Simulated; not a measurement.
C: space group P6_3/mmc (No. 194), a = 1.714 Å, b = 1.714 Å, c = 13.730 Å, α = 90.00°, β = 90.00°, γ = 120.00°. The structure is a calculation's input; it may be strained or unrelaxed. It was generated, so it need not be a known form of this composition. Forms under 0.4 % of the area are left out.

### Estimate the growth shape by the BFDH rule (face distance proportional to 1/d, absences counted).

The forms computed, by share of the surface:

```csv
form,faces,d (Å),share of area (%)
{002},2,6.865,69.3
{100},6,1.484,15.3
{101},12,1.476,15.3
```

The crystal is plate-like. Widths along a, b and c stand as 1.00 : 1.00 : 0.19.

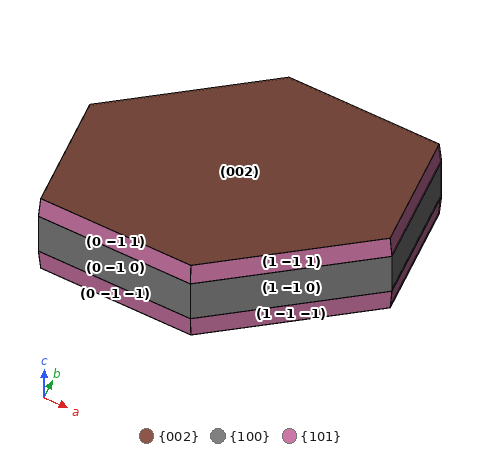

The computed shape, faces indexed. The rule is geometric and ignores bonding and growth conditions.

Time and hardware: the run behind this (4 atoms in its input) took 14 s of wall time on one thread of Intel Xeon Platinum 8259CL (Skylake/Cascade Lake). The host was shared, so the time is rough. The program was a development build.
